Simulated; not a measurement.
# LaOs2Si2 (I4/mmm): the equilibrium volume

At what volume is LaOs2Si2 (I4/mmm) free of pressure? The cell was built by placing the elements on the sites of a structure type; the runs don't test whether it is the stable form.

Computed with an electronic-structure code (DFT PBEsol, scalar-relativistic, plane waves, PAW, unless a step's input says otherwise).

1 further run of the same task is left out (it didn't finish).

### 1 The structure to begin with

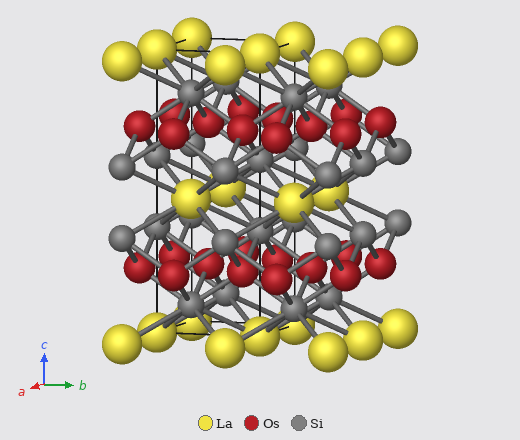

Start, viewed slightly off an axis; lanthanum yellow, osmium red, silicon grey. 2×2×1 cells are drawn. Atoms on the faces are drawn again on the opposite ones. The cell drawn here is the conventional one.

As a file:

```
La Os Si
1.0
    -2.04512    2.04512    5.35580
     2.04512   -2.04512    5.35580
     2.04512    2.04512   -5.35580
La Os Si
1 2 2
Direct
  0.00000 0.00000 0.00000
  0.75000 0.25000 0.50000
  0.25000 0.75000 0.50000
  0.37400 0.37400 0.00000
  0.62600 0.62600 0.00000
```

### 2 At the starting volume (PBEsol, 6×6×6 mesh)

Contents of input.yaml:

```yaml
crystal:
  lattice:
    - [-2.04512415, 2.04512415, 5.35579543]
    - [2.04512415, -2.04512415, 5.35579543]
    - [2.04512415, 2.04512415, -5.35579543]
  atoms:
    - { symbol: La, position: [0.0, 0.0, 0.0] }
    - { symbol: Os, position: [0.75, 0.25, 0.5] }
    - { symbol: Os, position: [0.25, 0.75, 0.5] }
    - { symbol: Si, position: [0.374, 0.374, 0.0] }
    - { symbol: Si, position: [0.626, 0.626, 0.0] }
basis:
  ecutwfc: 420
kpoints:
  mp_grid: { grid: [6, 6, 6] }
hamiltonian:
  xc: pbesol
scf:
  occupations: { method: gaussian, width: 0.1 }
output:
  forces: true
  stress: true
  eigenvalues: true
```

On the command line:

```sh
> dft run input.yaml --threads 8 --pin off --max-ram 14336MiB --backend cpu --events-out ev --progress --plain --runs-dir out
```

Output:

```text
Warning: RAYON_NUM_THREADS=8 ignored (pool sized by the plan → 8); use --threads N
basis.fft_grid_basis auto: the FFT boxes are laid along the combinations [[1, 0, 1], [0, 1, 1], [0, 0, 1]] of the cell's own vectors, 4.090, 4.090 and 6.087 Å long. The dense box has 30×30×45 points. Along the cell's own vectors, as sized, it would have 45×45×45, 2.25 times as many. Of the 16 symmetry operations that the crystal satisfies within crystal.symmetry.tolerance (time reversal apart; of a slab, those that keep its plane) the dense box along the cell's own vectors carries 16, and the one as laid loses 12 of those. basis.fft_grid_basis: typed keeps the cell's own vectors: state it where this run's energies or levels are differenced outside the engine with another run's, or held beside a run that keeps those vectors.
Engine: dft, x86_64-unknown-linux-gnu
Pseudopotentials: kind: paw
Pseudopotential: La, paw, valence charge 11, recommended cutoff 420 eV (normal), La.paw
Pseudopotential: Os, paw, valence charge 16, recommended cutoff 420 eV (normal), Os.paw
Pseudopotential: Si, paw, valence charge 4, recommended cutoff 420 eV (normal), Si.paw
Functional definition: PBEsol
  exchange = pbesol_x
  correlation = pbesol_c
Crystal: 5 atoms, lattice volume = 89.603 Å³
Basis set: ecut = 420 eV, 1749 PW (Γ), FFT grids on a1+a3, a2+a3, a3, exchange–correlation on 60×60×90 points (8 copies of the dense FFT grid, shifted against one another)
Bands: 31, of which v1, the nominal top of the filled ones, is band 26 counted from 1 (25 counted from 0)
Symmetry: 16 space group operations
Space group: I4/mmm (ITA 139), of the structure as read, at distance tolerance 4.5e-5 Å
k-points: 30 of 216
Non-local potential: La, projectors of the file, l = 0: 3, l = 1: 2, l = 2: 2, l = 3: 3
Non-local potential: Os, projectors of the file, l = 0: 3, l = 1: 2, l = 2: 2, l = 3: 1
Non-local potential: Si, projectors of the file, l = 0: 2, l = 1: 2, l = 2: 2
PAW form: soft (Blöchl's): semilocal exchange-correlation on the pseudo side does not see the compensation charge
PAW frozen core: La, regenerated for the run's functional, and the local potential with it (the file was generated under x = pbe(κ = 0.804, μ = 0.2195149727645171), c = pbe(β = 0.06672455060314922))
PAW frozen core: Os, regenerated for the run's functional, and the local potential with it (the file was generated under x = pbe(κ = 0.804, μ = 0.2195149727645171), c = pbe(β = 0.06672455060314922))
PAW frozen core: Si, regenerated for the run's functional, and the local potential with it (the file was generated under x = pbe(κ = 0.804, μ = 0.2195149727645171), c = pbe(β = 0.06672455060314922))
PAW one-centre angular grid: La, 590 points (default); XC on 64 Gauss nodes
PAW one-centre angular grid: Os, 590 points (default); XC on 64 Gauss nodes
PAW one-centre angular grid: Si, 110 points (default); XC on 64 Gauss nodes
Initial density: superposition of atomic densities (neutral atoms: chi_scale 0, normalization atom), corrected by the library's trained network
Initial wavefunctions: pseudopotential atomic-orbital guess
Functional: x = pbesol(κ = 0.804, μ = 0.12345679012345678), c = pbesol(β = 0.046)
SCF iter   1: F=—  HF=-29909.591090 eV  |F-HF|=—  |Δ(HF+E_count)|=         —  Δρ=4.27e-3  dr2=1.63e-2  ethr=1.77e-3  ⟨swp⟩=5.4  Hψ=3516  notcnv=0
preconditioner: auto → Kerker (q_TF=auto, 2.484 Å⁻¹)  [metal: Δε(μ)=0.031 eV  Ē_g=7.540 eV  σ=0.100 eV  W_gap=0.17  n_scr=32 (ndim 8)  ℏωp=22.5 eV  f_vac=0.000  D(μ)=3.86/eV (n_scr^D=32)]
SCF iter   2: F=—  HF=-29909.589645 eV  |F-HF|=—  |Δ(HF+E_count)|=   1.44e-3  Δρ=2.10e-3  dr2=4.21e-3  ethr=3.20e-5  ⟨swp⟩=2.2  Hψ=1697  notcnv=0
SCF iter   3: F=—  HF=-29909.588847 eV  |F-HF|=—  |Δ(HF+E_count)|=   7.98e-4  Δρ=3.57e-4  dr2=1.86e-4  ethr=8.26e-6  ⟨swp⟩=2.0  Hψ=1368  notcnv=0
SCF iter   4: F=—  HF=-29909.588800 eV  |F-HF|=—  |Δ(HF+E_count)|=   4.75e-5  Δρ=1.08e-4  dr2=1.78e-5  ethr=3.65e-7  ⟨swp⟩=2.0  Hψ=1463  notcnv=0
SCF iter   5: F=—  HF=-29909.588794 eV  |F-HF|=—  |Δ(HF+E_count)|=   6.03e-6  Δρ=3.02e-5  dr2=6.00e-7  ethr=3.49e-8  ⟨swp⟩=2.1  Hψ=1339  notcnv=0
SCF iter   6: F=-29909.588794 eV  HF=-29909.588794 eV  |F-HF|=4.73e-9  |Δ(HF+E_count)|=   4.25e-9  Δρ=4.79e-6  dr2=2.17e-8  ethr=1.96e-10  ⟨swp⟩=9.1  Hψ=4349  notcnv=0
SCF 1 converged in 6 iterations: F = -29909.588794 eV  dr2 = 2.17e-8
SCF converged after 6 iterations
Free energy (F): -29909.588794 eV
Harris-Foulkes:  -29909.588794 eV  (|F-HF|=4.73e-9)
Internal energy: -29909.569054 eV  (E = F + TS)
E sigma→0 (E₀):  -29909.578924 eV
Entropy (-TS):   -0.019740 eV (-3.948 meV/atom)
Fermi energy:    15.386039 eV
--- Per-component energies (eV) ---
  E_band       = -351.056615
  E_kinetic    = 1405.108894
  E_local      = -3579.030766  (includes V_loc(G=0)·N_el)
  E_nonlocal   = 150.147568
  E_hartree    = 1490.014753
  E_xc         = -780.971260
  E_vxc        = -812.054880  (∫ρ·V_xc dr)
  E_paw        = -24087.111821  (= ΣΔE_a)
  E_vpaw       = -495.258445  (= ΣTr[D̂ρ^β])
  E_aug_tail   = -0.000139  (compensation charges beyond the density's cutoff)
  E_ewald      = -4508.454779
  E_core_change = 0.728497  (= ΣΔE_core)
  E_smearing   = -0.019740  (= −TS)
  E_closure    = -0.000000  (closes the sum)
  Σ components = -29909.588794   (vs F -29909.588794, Δ=0.00e0)
--- Forces (eV/Å), atoms counted from 1 ---
  atom   1  La     0.00000000     0.00000000    -0.00000000
  atom   2  Os    -0.00000000     0.00000000     0.00000000
  atom   3  Os     0.00000000     0.00000000     0.00000000
  atom   4  Si     0.00000000    -0.00000000    -0.96497744
  atom   5  Si     0.00000000     0.00000000     0.96497744
  max |Σ_I F_I| component: 2.22e-16 eV/Å
--- Stress (GPa, compression-positive) ---
       -2.590560      -0.000000       0.000000
       -0.000000      -2.590560       0.000000
        0.000000       0.000000     -11.474939
  P = ⅓ Tr σ = -5.5520 GPa (-55.520 kbar)
--- Band table (eV; the first three rows and the last of 30) ---
  k-point 0: bands = ["-70.0880", "-70.0606", "-29.7001", "-29.7001", "-29.4847", "-29.4290", "-29.4290", "-29.4212", "-16.6039", "-0.3983", "-0.3268", "-0.3268", "4.7529", "7.6286", "9.2242", "11.2298", "11.3286", "11.3286", "12.7432", "13.6187", "13.6187", "13.8567", "14.1262", "14.7271", "15.2704", "15.2704", "16.1812", "17.2240", "17.2240", "17.9963", "18.0075"]
  k-point 1: bands = ["-70.0846", "-70.0640", "-29.7092", "-29.6267", "-29.5072", "-29.4765", "-29.4290", "-29.4222", "-16.5891", "-0.4898", "-0.4228", "-0.3685", "5.3949", "7.7702", "9.6945", "10.7240", "11.7395", "11.7673", "11.9818", "12.2782", "14.0275", "14.0574", "14.1818", "14.8707", "15.0168", "15.0954", "15.5940", "16.2243", "17.5681", "17.8910", "18.0511"]
  k-point 2: bands = ["-70.0777", "-70.0709", "-29.7275", "-29.6609", "-29.4778", "-29.4600", "-29.4442", "-29.4089", "-16.5602", "-0.6875", "-0.6076", "-0.3136", "6.4052", "7.9971", "9.4228", "10.1062", "11.5563", "12.3877", "12.5920", "12.6358", "13.2246", "13.2403", "13.8408", "14.5498", "14.7085", "15.0485", "15.6386", "16.8242", "17.8633", "17.9529", "18.0903"]
  k-point 29: bands = ["-70.0880", "-70.0606", "-29.7001", "-29.7001", "-29.4850", "-29.4290", "-29.4290", "-29.4211", "-16.5998", "-0.5425", "-0.3152", "-0.3152", "5.9278", "6.2623", "9.8666", "11.0133", "11.0133", "11.2545", "11.8648", "12.6247", "13.3856", "13.3856", "15.0988", "16.1407", "16.1848", "16.1848", "17.5870", "17.8392", "17.8430", "17.8430", "17.8612"]
```

Wall time 1.6 s (8 threads of Intel Xeon at 2.70GHz, shared host); peak memory 0.56 GiB.

In short: volume 17.921 Å³/atom, pressure -5.55 GPa, a metal on this mesh.

### 3 Relaxing cell and atoms (PBEsol, 8×8×8 mesh)

input.yaml, as its differences from that of step 2:

```diff
@@ -14,3 +14,3 @@
 kpoints:
-  mp_grid: { grid: [6, 6, 6] }
+  mp_grid: { grid: [8, 8, 8] }
 hamiltonian:
@@ -23 +23,6 @@
   eigenvalues: true
+relax:
+  adjacent_minimum: "off"
+  f_tol: 0.05
+  max_steps: 80
+  cell: { stress_tol: 0.5 }
```

On the command line:

```sh
> dft run input.yaml --threads 8 --pin off --max-ram 14336MiB --backend cpu --events-out ev --progress --plain --runs-dir out
```

Output:

```text
Warning: RAYON_NUM_THREADS=8 ignored (pool sized by the plan → 8); use --threads N
basis.fft_grid_basis auto: the FFT boxes are laid along the combinations [[1, 0, 1], [0, 1, 1], [0, 0, 1]] of the cell's own vectors, 4.090, 4.090 and 6.087 Å long. The dense box has 30×30×45 points. Along the cell's own vectors, as sized, it would have 45×45×45, 2.25 times as many. Of the 16 symmetry operations that the crystal satisfies within crystal.symmetry.tolerance (time reversal apart; of a slab, those that keep its plane) the dense box along the cell's own vectors carries 16, and the one as laid loses 12 of those. basis.fft_grid_basis: typed keeps the cell's own vectors: state it where this run's energies or levels are differenced outside the engine with another run's, or held beside a run that keeps those vectors.
[... 8 set-up lines as earlier in the session ...]
Crystal: 5 atoms, lattice volume = 89.603 Å³
Basis set: ecut = 420 eV, 1749 PW (Γ), FFT grids on a1+a3, a2+a3, a3, exchange–correlation on 60×60×90 points (8 copies of the dense FFT grid, shifted against one another)
Bands: 31, of which v1, the nominal top of the filled ones, is band 26 counted from 1 (25 counted from 0)
[... 2 set-up lines as earlier in the session ...]
k-points: 59 of 512
[... 13 set-up lines as earlier in the session ...]
SCF iter   1: F=—  HF=-29909.598693 eV  |F-HF|=—  |Δ(HF+E_count)|=         —  Δρ=3.14e-3  dr2=8.16e-3  ethr=1.77e-3  ⟨swp⟩=5.5  Hψ=6929  notcnv=0
preconditioner: auto → Kerker (q_TF=auto, 2.484 Å⁻¹)  [metal: Δε(μ)=0.031 eV  Ē_g=7.541 eV  σ=0.100 eV  W_gap=0.17  n_scr=32 (ndim 8)  ℏωp=22.5 eV  f_vac=0.000  D(μ)=3.10/eV (n_scr^D=32)]
SCF iter   2: F=—  HF=-29909.598474 eV  |F-HF|=—  |Δ(HF+E_count)|=   2.18e-4  Δρ=1.80e-3  dr2=2.99e-3  ethr=1.60e-5  ⟨swp⟩=2.1  Hψ=3620  notcnv=0
SCF iter   3: F=—  HF=-29909.597834 eV  |F-HF|=—  |Δ(HF+E_count)|=   6.40e-4  Δρ=3.32e-4  dr2=1.63e-4  ethr=5.87e-6  ⟨swp⟩=2.0  Hψ=2596  notcnv=0
SCF iter   4: F=—  HF=-29909.597799 eV  |F-HF|=—  |Δ(HF+E_count)|=   3.54e-5  Δρ=1.17e-4  dr2=1.54e-5  ethr=3.19e-7  ⟨swp⟩=2.2  Hψ=2695  notcnv=0
SCF iter   5: F=—  HF=-29909.597788 eV  |F-HF|=—  |Δ(HF+E_count)|=   1.08e-5  Δρ=2.76e-5  dr2=5.69e-7  ethr=3.02e-8  ⟨swp⟩=2.0  Hψ=2798  notcnv=0
SCF iter   6: F=-29909.597788 eV  HF=-29909.597788 eV  |F-HF|=1.55e-8  |Δ(HF+E_count)|=   6.24e-8  Δρ=5.36e-6  dr2=3.40e-8  ethr=1.96e-10  ⟨swp⟩=9.2  Hψ=8875  notcnv=0
SCF 1 converged in 6 iterations: F = -29909.597788 eV  dr2 = 3.40e-8
relax step   1: F+E_penalty+E_count = -29909.59778820 eV  Δ(F+E_penalty+E_count) = +0.000e0 eV  max|allowed force component| = 1.065e0 eV/Å  Δτ_max = 0.0000 Å  P = -5.600 GPa  Ω = 89.603 Å³  (6 SCF iters, dr2 threshold 1.00e-7 eV, accepted)
[... 14 lines left out ...]
relax step   2: F+E_penalty+E_count = -29909.85246493 eV  Δ(F+E_penalty+E_count) = -2.547e-1 eV  max|allowed force component| = 2.538e-1 eV/Å  Δτ_max = 0.0475 Å  P = +0.497 GPa  Ω = 86.861 Å³  energy of the carried Pulay correction = +5.769e-4 eV  (6 SCF iters, dr2 threshold 5.00e-7 eV, accepted)
[... 11 lines left out ...]
relax step   3: F+E_penalty+E_count = -29909.88653781 eV  Δ(F+E_penalty+E_count) = -3.407e-2 eV  max|allowed force component| = 1.168e-1 eV/Å  Δτ_max = 0.0375 Å  P = -1.200 GPa  Ω = 87.854 Å³  energy of the carried Pulay correction = +3.658e-4 eV  (6 SCF iters, dr2 threshold 5.00e-7 eV, accepted)
[... 13 lines left out ...]
relax step   4: F+E_penalty+E_count = -29909.88909349 eV  Δ(F+E_penalty+E_count) = -2.556e-3 eV  max|allowed force component| = 3.215e-2 eV/Å  Δτ_max = 0.0001 Å  P = +0.092 GPa  Ω = 87.281 Å³  energy of the carried Pulay correction = +4.874e-4 eV  (6 SCF iters, dr2 threshold 5.00e-7 eV, accepted)
[... 16 lines left out ...]
relax step   5: F+E_penalty+E_count = -29909.88886533 eV  Δ(F+E_penalty+E_count) = +2.282e-4 eV  max|allowed force component| = 3.212e-2 eV/Å  Δτ_max = 0.0000 Å  P = +0.096 GPa  Ω = 87.281 Å³  stress off target by 2.16e-1 GPa  SCF on the basis re-selected at this cell (its energy is not comparable with the rows above)  (7 SCF iters)
basis re-selected at this cell: Δ(F+E_penalty+E_count) = +2.282e-4 eV, ΔP = +0.004 GPa vs the last step (what re-selecting the basis moved, of the pressure what is left beyond the Pulay correction that the steps carried, after the strain that the cell walked since its last selection, with what the two solves' SCF thresholds leave and, on support functions, any second-order correction that the steps lacked; it is no measure of the basis error at this ecutwfc). The dense FFT grid was sized anew with the basis: this SCF ran on 30×30×40 points, the steps before it on 30×30×45, so part of this shift can come from that change (see relax.cell in the input reference). This SCF's stress stands 2.16e-1 GPa from its target on what of the cell is left free (relax.cell.stress_tol is 5.00e-1 GPa) and its largest allowed force component is 3.21e-2 eV/Å (relax.f_tol is 5.00e-2 eV/Å): within both
SCF converged after 7 iterations
Free energy (F): -29909.888865 eV
Harris-Foulkes:  -29909.888865 eV  (|F-HF|=1.82e-11)
Internal energy: -29909.875801 eV  (E = F + TS)
E sigma→0 (E₀):  -29909.882333 eV
Entropy (-TS):   -0.013064 eV (-2.613 meV/atom)
Fermi energy:    15.827389 eV
--- Per-component energies (eV) ---
  E_band       = -327.611201
  E_kinetic    = 1411.332127
  E_local      = -3433.574713  (includes V_loc(G=0)·N_el)
  E_nonlocal   = 151.468906
  E_hartree    = 1427.270405
  E_xc         = -783.306345
  E_vxc        = -815.097261  (∫ρ·V_xc dr)
  E_paw        = -24087.905652  (= ΣΔE_a)
  E_vpaw       = -496.280933  (= ΣTr[D̂ρ^β])
  E_aug_tail   = -0.000133  (compensation charges beyond the density's cutoff)
  E_ewald      = -4595.888893
  E_core_change = 0.728497  (= ΣΔE_core)
  E_smearing   = -0.013064  (= −TS)
  E_closure    = -0.000000  (closes the sum)
  Σ components = -29909.888865   (vs F -29909.888865, Δ=0.00e0)
--- Forces (eV/Å), atoms counted from 1 ---
  atom   1  La     0.00000000     0.00000000    -0.00000000
  atom   2  Os     0.00000000     0.00000000     0.00000000
  atom   3  Os     0.00000000     0.00000000     0.00000000
  atom   4  Si     0.00000000    -0.00000000    -0.03212291
  atom   5  Si     0.00000000    -0.00000000     0.03212291
  max |Σ_I F_I| component: 2.34e-17 eV/Å
--- Stress (GPa, compression-positive) ---
        0.035954       0.000000      -0.000000
        0.000000       0.035954       0.000000
        0.000000      -0.000000       0.215572
  P = ⅓ Tr σ = 0.0958 GPa (0.958 kbar)
--- Band table (eV; the first three rows and the last of 59) ---
  k-point 0: bands = ["-69.5258", "-69.5061", "-29.1699", "-29.1699", "-28.9534", "-28.9534", "-28.9077", "-28.8579", "-16.0279", "0.1351", "0.1940", "0.1940", "5.0294", "7.9222", "9.8164", "11.5763", "11.8208", "11.8208", "13.8351", "13.8351", "14.0476", "14.4062", "15.1804", "15.2996", "15.3357", "15.3357", "16.1080", "17.8441", "17.8441", "17.9970", "18.5744"]
[... 3 lines left out ...]
--- Relaxed structure (4 steps of the walk, 4 accepted, 1 SCFs on fresh bases) ---
  F+E_penalty+E_count = -29909.88886533 eV   max|allowed force component| = 3.212e-2 eV/Å   (the final SCF, on the basis selected at the relaxed cell)
  cell:  # Å, volume = 87.2808 Å³
    - [-2.096299976157341, 2.096299976157341, 4.965370772483797]
    - [2.096299976157341, -2.096299976157341, 4.965370772483797]
    - [2.096299976157341, 2.096299976157341, -4.965370772483797]
  atoms:
    - { symbol: La, position: [-1.2981165023816636e-19, -1.298116502381662e-19, 1.6730206412287727e-34] }
    - { symbol: Os, position: [0.7500000000000001, 0.24999999999999992, 0.5000000000000001] }
    - { symbol: Os, position: [0.24999999999999992, 0.7500000000000001, 0.5000000000000001] }
    - { symbol: Si, position: [0.3660531753571448, 0.3660531753571448, 1.305162100941004e-34] }
    - { symbol: Si, position: [0.633946824642855, 0.633946824642855, -6.150594793611496e-35] }
```

It took 13 s on 8 threads of Intel Xeon at 2.70GHz, shared host; peak memory 0.65 GiB.

The steps of the relaxation:

```csv
step,energy from step 1 (meV/atom),largest force component (eV/Å),pressure (GPa),volume (Å³/atom)
1,0.0,1.065,-5.60,17.921
2,-50.9,0.254,0.50,17.372
3,-57.7,0.117,-1.20,17.571
4,-58.3,0.032,0.09,17.456
5,-58.2,0.032,0.10,17.456
```

Step 1 is the start. Step 5 repeats the geometry before it on a plane-wave basis chosen anew for the final cell, which leaves the energy as it was. The run keeps the 16 symmetry operations that it found, so it can't reach a distortion that breaks them.

Read off: volume 17.456 Å³/atom, pressure 0.10 GPa, no gap.

[end of part 1 of 2]
